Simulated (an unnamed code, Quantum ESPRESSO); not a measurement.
# Charging Ag(111), 5 layers, part 4 of 5

How does the Fermi level of Ag(111), 5 layers move as charge is added against a counter-electrode?

Quantum ESPRESSO 7.5; plane-wave DFT, PBE, GBRV ultrasoft pseudopotentials; geometry by the unnamed code with PAW datasets.

So far. Step 8 (Ground state: charge 0.0435 e): The electrode's potential over the Fermi level goes from 6.893 to 9.331 eV, the far face's from 4.492 to 4.506 eV. Step 8 (Ground state: charge 0.0435 e): Gauss's law asks for a slope of 180.95 q/A = 1.087 eV/Å in the gap; the run gives 1.084.

### 10. Self-consistent run: constant Fermi level -5.0 eV

GC-SCF turns the question round: the Fermi level is set (gcscf_mu, against the electrode) and the charge is found.

Input file mu0.in:

```
&control
  prefix = 'mu0'
  outdir = './out'
  pseudo_dir = './pseudo'
  calculation = 'scf'
  tprnfor = .true.
/
&system
  ibrav = 0
  nat = 5
  ntyp = 1
  ecutwfc = 40
  ecutrho = 200
  occupations = 'smearing'
  smearing = 'mv'
  degauss = 0.02
  assume_isolated = 'esm'
  esm_bc = 'bc3'
  lgcscf = .true.
  gcscf_mu = -5.0
  gcscf_conv_thr = 0.001
/
&electrons
  conv_thr = 1e-09
  mixing_beta = 0.2
  electron_maxstep = 160
  mixing_mode = 'TF'
  diagonalization = 'rmm-davidson'
  diago_rmm_conv = .false.
  diago_full_acc = .true.
/
ATOMIC_SPECIES
  Ag  107.8682  ag_pbe_v1.4.uspp.F.UPF
CELL_PARAMETERS angstrom
  2.89206673507891 0.00000000002887 0.00000000000000
  1.44603336751446 2.50460326203269 0.00000000000000
  0.00000000000000 0.00000000000000 24.44545040390000
ATOMIC_POSITIONS crystal
  Ag  0.666666666667 0.666666666667 -0.134044839092
  Ag  0.000000000000 0.000000000000 -0.037447617092
  Ag  0.333333333333 0.333333333333 0.059149605008
  Ag  0.666666666667 0.666666666667 0.157402404860
  Ag  -0.000000000000 -0.000000000000 0.256767061446
K_POINTS automatic
  12 12 1 0 0 0
```

Command:

```
OMP_NUM_THREADS=1 mpirun -n 4 pw.x -nk 4 -in mu0.in > mu0.out
```

Output:

```text
[banner, memory and clock lines left out]
Program PWSCF v.7.5 starts
[citation notice left out]

[...]
Message from routine iosys:
[...]
Message from routine setup:
[...]
bravais-lattice index     =            0
     lattice parameter (alat)  =       5.4652  a.u.
     unit-cell volume          =    1194.9284 (a.u.)^3
     number of atoms/cell      =            5
     number of atomic types    =            1
     number of electrons       =        95.00
     number of Kohn-Sham states=           58
     kinetic-energy cutoff     =      40.0000  Ry
     charge density cutoff     =     200.0000  Ry
     scf convergence threshold =      1.0E-09
     mixing beta               =       0.2000
     number of iterations used =            8  TF        mixing
     Exchange-correlation=  SLA  PW   PBX  PBC
                           (   1   4   3   4   0   0   0)

     Effective Screening Medium Method
     Boundary Conditions: Vacuum-Slab-Metal
     total charge in unit cell        =   0.0000
     grid points for fit at edges     =        4

     >>>>> Grand-Canonical SCF is activated <<<<<
     Initial Total Charge  =     0.000000 e
     Target Fermi Energy   =    -5.000000 eV
     Thr. of Fermi Energy  =     0.001000 eV
     Wave-shift of Kerker  =     0.400000 bohr^-1
     Wave-shift of Hartree =     1.500000 bohr^-1
     Mixing Rate of Fermi  =     0.050000

[...]
PseudoPot. # 1 for Ag read from file:
     ./pseudo/ag_pbe_v1.4.uspp.F.UPF
     Pseudo is Ultrasoft + core correction, Zval = 19.0
     Generated by new atomic code, or converted to UPF format
     Using radial grid of  887 points,  6 beta functions with:
                l(1) =   0
                l(2) =   0
                l(3) =   1
                l(4) =   1
                l(5) =   2
                l(6) =   2
     Q(r) pseudized with  6 coefficients,  rinner =    1.300   1.300   1.300
                                                       1.300   1.300

     atomic species   valence    mass     pseudopotential
     Ag               19.00   107.86820     Ag( 1.00)

      6 Sym. Ops. (no inversion) found

[...]
number of k points=    19  Marzari-Vanderbilt smearing, width (Ry)=  0.0200
[...]
Dense  grid:    57195 G-vectors     FFT dimensions: (  25,  25, 216)

     Smooth grid:    40469 G-vectors     FFT dimensions: (  24,  24, 192)

     Initial potential from superposition of free atoms

     starting charge      92.4998, renormalised to      95.0000

     negative rho (up, down):  2.490E-03 0.000E+00
     Starting wfcs are   65 randomized atomic wfcs

     Self-consistent Calculation

     iteration #  1     ecut=    40.00 Ry     beta= 0.20
     Davidson diagonalization with overlap
     ethr =  1.00E-05,  avg # of iterations = 75.6

     negative rho (up, down):  3.398E-03 0.000E+00

     total energy              =   -1478.38884699 Ry
     estimated scf accuracy    <       3.57181990 Ry

     total charge of GC-SCF    =       0.01331642 e
     the Fermi energy          =      -0.53976256 eV
                        (error :       4.46023744 eV)

     iteration #  2     ecut=    40.00 Ry     beta= 0.20
[...]
negative rho (up, down):  7.459E-03 0.000E+00

[...]
total energy              =   -1477.67579522 Ry
     estimated scf accuracy    <       1.14079928 Ry

     total charge of GC-SCF    =       0.01554523 e
     the Fermi energy          =      -4.57606072 eV
                        (error :       0.42393928 eV)

     iteration #  3     ecut=    40.00 Ry     beta= 0.20
     RMM-DIIS diagonalization
     c_bands:  1 eigenvalues not converged
     c_bands:  1 eigenvalues not converged
     c_bands:  2 eigenvalues not converged
     c_bands:  6 eigenvalues not converged
[...]
negative rho (up, down):  8.299E-03 0.000E+00

[...]
total energy              =   -1478.04285658 Ry
     estimated scf accuracy    <       0.11507248 Ry

     total charge of GC-SCF    =       0.01726840 e
     the Fermi energy          =      -3.83877949 eV
                        (error :       1.16122051 eV)

     iteration #  4     ecut=    40.00 Ry     beta= 0.20
     RMM-DIIS diagonalization
[...]
negative rho (up, down):  8.895E-03 0.000E+00

[...]
total energy              =   -1478.03697412 Ry
     estimated scf accuracy    <       0.03799930 Ry

     total charge of GC-SCF    =       0.01623499 e
     the Fermi energy          =      -5.13349772 eV
                        (error :       0.13349772 eV)

     iteration #  5     ecut=    40.00 Ry     beta= 0.20
[...]
negative rho (up, down):  9.724E-03 0.000E+00

[...]
total energy              =   -1478.04882132 Ry
     estimated scf accuracy    <       0.01268932 Ry

     total charge of GC-SCF    =       0.01361046 e
     the Fermi energy          =      -5.62900952 eV
                        (error :       0.62900952 eV)

     iteration #  6     ecut=    40.00 Ry     beta= 0.20
     RMM-DIIS diagonalization
[...]
negative rho (up, down):  9.978E-03 0.000E+00

[...]
total energy              =   -1478.05174335 Ry
     estimated scf accuracy    <       0.00322483 Ry

     total charge of GC-SCF    =       0.01264781 e
     the Fermi energy          =      -5.07661594 eV
                        (error :       0.07661594 eV)

[...]
iteration # 29     ecut=    40.00 Ry     beta= 0.20
     RMM-DIIS diagonalization
     c_bands:  2 eigenvalues not converged
     c_bands:  2 eigenvalues not converged
     c_bands:  2 eigenvalues not converged
     c_bands:  4 eigenvalues not converged
     c_bands:  5 eigenvalues not converged
[...]
negative rho (up, down):  1.987E-03 0.000E+00

[...]
total energy              =   -1478.05604627 Ry
     estimated scf accuracy    <          4.9E-09 Ry

     total charge of GC-SCF    =       0.00443100 e
     the Fermi energy          =      -4.99858218 eV
                        (error :       0.00141782 eV)

     iteration # 30     ecut=    40.00 Ry     beta= 0.20
[...]
c_bands:  1 eigenvalues not converged
[...]
negative rho (up, down):  1.972E-03 0.000E+00

[...]
total energy              =   -1478.05578686 Ry
     estimated scf accuracy    <          1.8E-09 Ry

     total charge of GC-SCF    =       0.00443034 e
     the Fermi energy          =      -4.99946571 eV
                        (error :       0.00053429 eV)

     iteration # 31     ecut=    40.00 Ry     beta= 0.20
     RMM-DIIS diagonalization
     c_bands:  2 eigenvalues not converged
     c_bands:  1 eigenvalues not converged
     c_bands:  2 eigenvalues not converged
     c_bands:  3 eigenvalues not converged
     c_bands:  6 eigenvalues not converged
[...]
negative rho (up, down):  1.983E-03 0.000E+00

[...]
total energy              =   -1478.05553062 Ry
     estimated scf accuracy    <          1.1E-09 Ry

     total charge of GC-SCF    =       0.00444555 e
     the Fermi energy          =      -4.99971210 eV
                        (error :       0.00028790 eV)

     iteration # 32     ecut=    40.00 Ry     beta= 0.20
     RMM-DIIS diagonalization
     c_bands:  1 eigenvalues not converged
     c_bands:  1 eigenvalues not converged
     c_bands:  4 eigenvalues not converged
[...]
negative rho (up, down):  1.989E-03 0.000E+00

[...]
End of self-consistent calculation

          k = 0.0000 0.0000 0.0000 (  5193 PWs)   bands (ev):

   -96.9683 -96.9451 -96.8544 -96.7583 -96.7190 -60.4660 -60.4239 -60.3819
   -60.3819 -60.3614 -60.3614 -60.3220 -60.2557 -60.2557 -60.2106 -60.1787
   -60.1787 -60.1676 -60.1417 -60.1417 -12.4090 -11.7669 -11.2434 -11.0916
   -11.0330  -9.7665  -9.7309  -9.7074  -9.7074  -9.6066  -9.6066  -9.5816
    -9.5816  -9.4113  -9.4113  -9.3583  -9.3583  -9.1921  -8.6873  -8.6873
    -8.6414  -8.6414  -8.3888  -8.3888  -8.1531  -8.1531  -7.9702  -7.9702
    -7.7551  -5.7104  -4.8370  -1.3868  -0.7270  -0.4652   1.0502   1.4571
     3.8647   3.9217

          k =-0.0000 0.0962 0.0000 (  5195 PWs)   bands (ev):

   -96.9675 -96.9443 -96.8537 -96.7576 -96.7182 -60.4639 -60.4229 -60.3906
   -60.3840 -60.3702 -60.3635 -60.3214 -60.2636 -60.2577 -60.2099 -60.1868
   -60.1808 -60.1668 -60.1498 -60.1437 -12.2201 -11.5858 -11.1159 -10.9454
   -10.8843  -9.8563  -9.7814  -9.7424  -9.6515  -9.6169  -9.5817  -9.5190
    -9.5006  -9.4903  -9.4005  -9.3249  -9.2906  -9.2646  -8.7654  -8.7637
    -8.7003  -8.6232  -8.5416  -8.3886  -8.2964  -8.1551  -8.1523  -7.9635
    -7.2458  -5.4203  -4.4278  -1.2337  -0.5619  -0.3411   1.2101   1.6061
     4.0161   4.0822

[...]
the Fermi energy is    -5.0000 ev

!    total energy              =   -1478.05519547 Ry
     estimated scf accuracy    <          6.4E-10 Ry

!    total charge of GC-SCF    =       0.00444550 e
     smearing contrib. (-TS)   =       0.00002585 Ry
     internal energy E=F+TS    =   -1478.05522132 Ry

     The total energy is F=E-TS. E is the sum of the following terms:
     one-electron contribution = -146260.32182028 Ry
     hartree contribution      =   73101.31797129 Ry
     xc contribution           =    -144.85400879 Ry
     ewald contribution        =   71825.80427015 Ry
     pot.stat. contrib. (-muN) =      -0.00163369 Ry

     convergence has been achieved in  32 iterations

     negative rho (up, down):  1.989E-03 0.000E+00

     Forces acting on atoms (cartesian axes, Ry/au):

     atom    1 type  1   force =     0.00000000    0.00000000   -0.00692640
     atom    2 type  1   force =     0.00000000    0.00000000    0.00196630
     atom    3 type  1   force =     0.00000000    0.00000000    0.00447179
     atom    4 type  1   force =     0.00000000    0.00000000    0.00027477
     atom    5 type  1   force =     0.00000000    0.00000000   -0.00006742

     Total force =     0.008480     Total SCF correction =     0.001216
     SCF correction compared to forces is large: reduce conv_thr to get better values

[...]
```

Read from the output:

```
Fermi energy                                                   : -5 eV
charge found by GC-SCF                                         : 0.004445 e
vacuum line at the lower end of the cell, over the Fermi level : 4.478 eV
slope of the potential above                                   : 0.1111 eV/Å
vacuum line at the upper end of the cell, over the Fermi level : 5.000 eV
```

The potential energy, planar mean oscillates, so the rows of the table below give means over windows of 2.38 Å about each position, cut where the curve ends. Its maxima inside the range that stand out by 2 % of the span (Å: eV): -2.1: 0.705, 0.2: 0.799, 2.6: 1.01, 5.1: 1.10. Its minima: -3.3: -22.6, -0.9: -22.8, 1.5: -22.6, 3.9: -22.8, 6.2: -22.4.

Electrostatic potential energy of an electron; zero at the Fermi level. Potential energy, planar mean against z; means over each step:

```
 z (Å)  potential energy, planar mean (eV)
-11.03                                4.48
 -8.65                                4.48
 -6.27                                4.40
 -3.89                               -7.24
 -1.51                               -8.87
  0.87                               -8.75
  3.25                               -8.65
  5.63                               -8.45
  8.01                                2.60
 10.39                                4.79
```

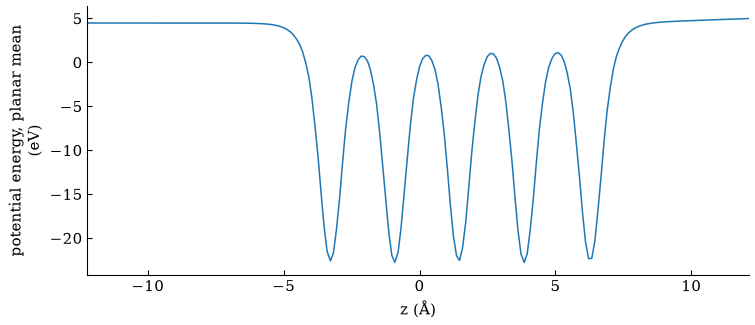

Potential energy, planar mean, plotted against z.

Gauss's law asks for a slope of 180.95 q/A = 0.111 eV/Å in the gap; the run gives 0.111.

### 11. Ground state: constant Fermi level -3.0 eV

mu1.in, as its differences from the input of step 10:

```diff
@@ -1,3 +1,3 @@
 &control
-  prefix = 'mu0'
+  prefix = 'mu1'
   outdir = './out'
@@ -19,3 +19,3 @@
   lgcscf = .true.
-  gcscf_mu = -5.0
+  gcscf_mu = -3.0
   gcscf_conv_thr = 0.001
```

Command:

```
OMP_NUM_THREADS=1 mpirun -n 4 pw.x -nk 4 -in mu1.in > mu1.out
```

Output:

```text
[banner, memory and clock lines left out]
Program PWSCF v.7.5 starts
[...]
Message from routine iosys:
[...]
Message from routine setup:
[...]
number of electrons       =        95.00
     number of Kohn-Sham states=           58
     kinetic-energy cutoff     =      40.0000  Ry
     charge density cutoff     =     200.0000  Ry
[...]
number of k points=    19  Marzari-Vanderbilt smearing, width (Ry)=  0.0200
[...]
Dense  grid:    57195 G-vectors     FFT dimensions: (  25,  25, 216)
[...]
negative rho (up, down):  2.490E-03 0.000E+00
     Starting wfcs are   65 randomized atomic wfcs
[...]
negative rho (up, down):  3.127E-03 0.000E+00
[...]
estimated scf accuracy    <       3.42597889 Ry
[...]
the Fermi energy          =      -0.43976256 eV
[...]
negative rho (up, down):  8.207E-03 0.000E+00
[...]
estimated scf accuracy    <       1.13629045 Ry
[...]
the Fermi energy          =      -3.08061111 eV
[...]
negative rho (up, down):  8.895E-03 0.000E+00
[...]
estimated scf accuracy    <       0.05595505 Ry
[...]
the Fermi energy          =      -3.38188111 eV
[...]
negative rho (up, down):  1.063E-02 0.000E+00
[...]
estimated scf accuracy    <       0.02971515 Ry
[...]
the Fermi energy          =      -3.74708801 eV
[...]
negative rho (up, down):  1.142E-02 0.000E+00
[...]
estimated scf accuracy    <       0.00838804 Ry
[...]
the Fermi energy          =      -3.57452729 eV
[...]
negative rho (up, down):  1.164E-02 0.000E+00
[...]
estimated scf accuracy    <       0.00144795 Ry
[...]
the Fermi energy          =      -2.95875663 eV
[...]
negative rho (up, down):  1.192E-02 0.000E+00
[...]
estimated scf accuracy    <       0.00068958 Ry
[...]
the Fermi energy          =      -3.14779318 eV
[...]
negative rho (up, down):  1.185E-02 0.000E+00
[...]
estimated scf accuracy    <       0.00028070 Ry
[...]
the Fermi energy          =      -3.15647632 eV
[...]
negative rho (up, down):  1.098E-02 0.000E+00
[...]
estimated scf accuracy    <       0.00027545 Ry
[...]
the Fermi energy          =      -3.15353219 eV
[...]
negative rho (up, down):  9.970E-03 0.000E+00
[...]
estimated scf accuracy    <       0.00044626 Ry
[...]
the Fermi energy          =      -3.10906505 eV
[...]
negative rho (up, down):  9.956E-03 0.000E+00
[...]
estimated scf accuracy    <       0.00003543 Ry
[...]
the Fermi energy          =      -3.04648619 eV
[...]
negative rho (up, down):  8.205E-03 0.000E+00
[...]
estimated scf accuracy    <       0.00003084 Ry
[...]
the Fermi energy          =      -3.06658061 eV
[...]
negative rho (up, down):  7.835E-03 0.000E+00
[...]
estimated scf accuracy    <       0.00001035 Ry
[...]
the Fermi energy          =      -3.06442230 eV
[...]
negative rho (up, down):  6.347E-03 0.000E+00
[...]
estimated scf accuracy    <       0.00000868 Ry
[...]
the Fermi energy          =      -3.05949051 eV
[...]
negative rho (up, down):  5.955E-03 0.000E+00
[...]
estimated scf accuracy    <       0.00000215 Ry
[...]
the Fermi energy          =      -3.04624829 eV
[...]
negative rho (up, down):  4.736E-03 0.000E+00
[...]
estimated scf accuracy    <       0.00000173 Ry
[...]
the Fermi energy          =      -3.04252227 eV
[...]
negative rho (up, down):  4.678E-03 0.000E+00
[...]
estimated scf accuracy    <       0.00000287 Ry
[...]
the Fermi energy          =      -3.02787612 eV
[...]
negative rho (up, down):  4.215E-03 0.000E+00
[...]
estimated scf accuracy    <       0.00000090 Ry
[...]
the Fermi energy          =      -3.02760112 eV
[...]
negative rho (up, down):  3.782E-03 0.000E+00
[...]
estimated scf accuracy    <       0.00000068 Ry
[...]
the Fermi energy          =      -3.02233580 eV
[...]
negative rho (up, down):  3.457E-03 0.000E+00
[...]
estimated scf accuracy    <       0.00000082 Ry
[...]
the Fermi energy          =      -3.01727215 eV
[...]
negative rho (up, down):  3.035E-03 0.000E+00
[...]
estimated scf accuracy    <       0.00000029 Ry
[...]
the Fermi energy          =      -3.01330798 eV
[...]
negative rho (up, down):  2.891E-03 0.000E+00
[...]
estimated scf accuracy    <       0.00000046 Ry
[...]
the Fermi energy          =      -3.00940990 eV
[...]
negative rho (up, down):  2.714E-03 0.000E+00
[...]
estimated scf accuracy    <       0.00000012 Ry
[...]
the Fermi energy          =      -3.00766988 eV
[...]
negative rho (up, down):  2.473E-03 0.000E+00
[...]
estimated scf accuracy    <       0.00000010 Ry
[...]
the Fermi energy          =      -3.00543472 eV
[...]
negative rho (up, down):  2.391E-03 0.000E+00
[...]
estimated scf accuracy    <       0.00000006 Ry
[...]
the Fermi energy          =      -3.00354225 eV
[...]
negative rho (up, down):  2.280E-03 0.000E+00
[...]
estimated scf accuracy    <       0.00000006 Ry
[...]
the Fermi energy          =      -3.00301496 eV
[...]
negative rho (up, down):  2.177E-03 0.000E+00
[...]
estimated scf accuracy    <       0.00000005 Ry
[...]
the Fermi energy          =      -3.00226831 eV
[...]
negative rho (up, down):  2.077E-03 0.000E+00
[...]
estimated scf accuracy    <       0.00000005 Ry
[...]
the Fermi energy          =      -3.00132191 eV
[...]
negative rho (up, down):  1.938E-03 0.000E+00
[...]
estimated scf accuracy    <       0.00000003 Ry
[...]
the Fermi energy          =      -2.99958361 eV
[...]
negative rho (up, down):  1.892E-03 0.000E+00
[...]
estimated scf accuracy    <       0.00000002 Ry
[...]
the Fermi energy          =      -2.99768081 eV
[...]
negative rho (up, down):  1.854E-03 0.000E+00
[...]
estimated scf accuracy    <       0.00000001 Ry
[...]
the Fermi energy          =      -2.99744185 eV
[...]
negative rho (up, down):  1.862E-03 0.000E+00
[...]
estimated scf accuracy    <          6.8E-09 Ry
[...]
the Fermi energy          =      -2.99750239 eV
[...]
negative rho (up, down):  1.886E-03 0.000E+00
[...]
estimated scf accuracy    <          3.8E-09 Ry
[...]
the Fermi energy          =      -2.99804774 eV
[...]
negative rho (up, down):  1.912E-03 0.000E+00
[...]
estimated scf accuracy    <          1.9E-09 Ry
[...]
the Fermi energy          =      -2.99913900 eV
[...]
negative rho (up, down):  1.922E-03 0.000E+00
[...]
estimated scf accuracy    <          1.4E-09 Ry
[...]
the Fermi energy          =      -2.99978184 eV
[...]
negative rho (up, down):  1.893E-03 0.000E+00
[...]
the Fermi energy is    -3.0002 ev
!    total energy              =   -1478.05634479 Ry
     estimated scf accuracy    <          8.2E-10 Ry
!    total charge of GC-SCF    =      -0.01432267 e
     smearing contrib. (-TS)   =      -0.00003197 Ry
     internal energy E=F+TS    =   -1478.05631283 Ry
[...]
one-electron contribution = -146274.30160004 Ry
     hartree contribution      =   73115.29822050 Ry
     xc contribution           =    -144.86036153 Ry
     ewald contribution        =   71825.80427015 Ry
[...]
convergence has been achieved in  36 iterations
     negative rho (up, down):  1.893E-03 0.000E+00
[...]
Total force =     0.008475     Total SCF correction =     0.000936
[...]
```

Numbers from this step:

```
Fermi energy                                                   : -3.000 eV
charge found by GC-SCF                                         : -0.01432 e
vacuum line at the lower end of the cell, over the Fermi level : 4.477 eV
slope of the potential above                                   : -0.3562 eV/Å
vacuum line at the upper end of the cell, over the Fermi level : 3.001 eV
```

Gauss's law asks for a slope of 180.95 q/A = -0.358 eV/Å in the gap; the run gives -0.356.

[end of part 4 of 5]

[Logs are printed without paths, hosts, clocks, repeated set-up lines and the standing remarks that a program may print on its own settings, such as how far it seeks lower states.]

[Hosts, paths, dates, database ids (printed as entryN), source tags and the programs' standing remarks are cut or masked in the printed files.]

[Maps of the electrostatic potential energy from the unnamed code leave out the sawtooth potential of an applied field or a dipole correction, so their vacuum need not be flat; planar profiles and work functions include it.]
